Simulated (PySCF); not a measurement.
# Run report: CH₆Si, frequency calculation

The run: frequency calculation of CH₆Si. Method and program: RKS PBE0-D4/def2-TZVP, density fitting (PySCF 2.14.0).

The geometry comes from this level: PBE0-D4/def2-TZVP.

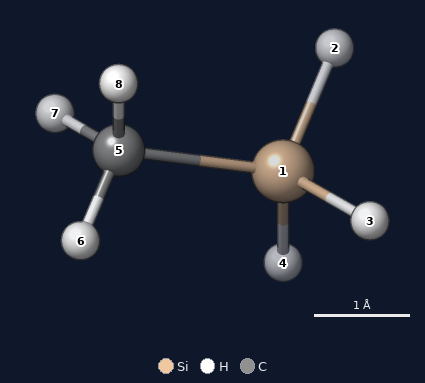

**Figure 1.** The input geometry (ball-and-stick view, seen at a tilt; atoms are numbered from 1 in the order of the input).

## Input file
```python
import json, numpy as np
from pyscf import gto, scf, dft, mp, cc
EV, BOHR = 27.211386245988, 0.529177210903
mol = gto.M(atom="""
Si -0.370599 -0.363022 -0.954095
H 0.489451 0.799746 -1.304700
H -0.159808 -1.422854 -1.977158
H -1.791896 0.072522 -1.021990
C 0.045025 -1.000508 0.754456
H -0.587969 -1.851336 1.015767
H -0.105077 -0.222177 1.505772
H 1.086868 -1.324337 0.804536
""", basis="def2-tzvp", charge=0, spin=0, max_memory=8670, verbose=0)
def mean_field(mol, dm=None):
    mf = dft.RKS(mol, xc="pbe0").density_fit()
    mf.conv_tol = 1e-9; mf.grids.level = 4
    mf.kernel(dm0=dm)
    if not mf.converged: mf = mf.newton().run(mf.mo_coeff, mf.mo_occ)
    assert mf.converged
    return mf
def d4(mol):
    from pyscf.dispersion.dftd4 import DFTD4Dispersion
    real = gto.M(atom=[(mol.atom_pure_symbol(i), mol.atom_coord(i)) for i in range(8)], unit='B', charge=mol.charge, spin=None, basis='def2-svp', verbose=0)
    r = DFTD4Dispersion(real, xc="pbe0", atm=True).get_dispersion(grad=True); return r["energy"], r["gradient"]
def energy_and_gradient(mol, dm=None):
    mf = mean_field(mol, dm); e, g = d4(mol)
    return mf, (mf.e_tot + e) * EV, (mf.nuc_grad_method().kernel()[:8] + g) * EV / BOHR
out = {}
from pyscf.hessian import thermo
mf = mean_field(mol); n = mol.natm; h = mf.Hessian().kernel(); x0 = mol.atom_coords()
for i in range(n):
    for a in range(3):
        g = []
        for s in (1, -1):
            x = x0.copy(); x[i, a] += s * 0.005; g.append(d4(mol.set_geom_(x, unit='B', inplace=False))[1])
        h[i, :, a, :] += (g[0] - g[1]) / 0.01
for i in range(n): h[i, i] -= h[i].sum(0)  # translational sum rule: the analytic Hessian lacks the grid's response
w = thermo.harmonic_analysis(mol, h, imaginary_freq=False)['freq_wavenumber']; r = w[w > 0] * 1.239842e-4; T = [298.15, 498.15, 698.15, 898.15]
print("Vibrations: " + " ".join(f"{a:.2f}" for a in w) + f" cm⁻¹, zero-point energy {r.sum() / 2:.6f} eV")
A = [r.sum() / 2 + 8.617333e-5 * t * np.log(1 - np.exp(-r / 8.617333e-5 / t)).sum() for t in T]
out.update(energy=(mf.e_tot + d4(mol)[0]) * EV, converged=True, hessian=(h.transpose(0, 2, 1, 3).reshape(3 * n, -1) * EV / BOHR**2).round(5).tolist(), temperatures=T, free_energy=A)
out['s2'] = mf.spin_square()[0]; out['nelec'] = mol.nelec
print(f"Total energy {out['energy']:.6f} eV, <S^2> {out['s2']:.4f}")
json.dump(out, open("out.json", "w"), default=float)
```

Machine: 4 threads of AMD EPYC, 180 GiB of memory available, shared host.

Run as:
```bash
OMP_NUM_THREADS=4 python run.py
```

## The program's output
```
Vibrations: 198.00 514.16 514.38 707.21 879.55 879.62 935.48 951.47 951.56 1278.49 1452.62 1452.66 2218.04 2219.11 2219.37 3054.69 3140.68 3140.84 cm⁻¹, zero-point energy 1.655681 eV
Total energy -9008.417174 eV, <S^2> 0.0000
```

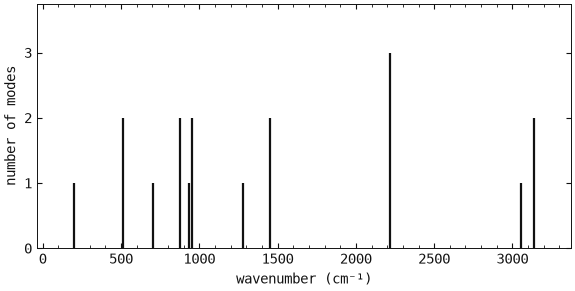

**Figure 2.** Harmonic vibrational wavenumbers from the force constants; neighbouring modes closer than 13 cm⁻¹ are counted in one stick. 18 modes from 198 to 3141 cm⁻¹, none imaginary.

## Results in brief

```csv
quantity,value
outcome,converged
total energy,−9008.4172 eV
wall time,1.7 min (CPU time 6.4 min)
peak memory,1.4 GiB
```
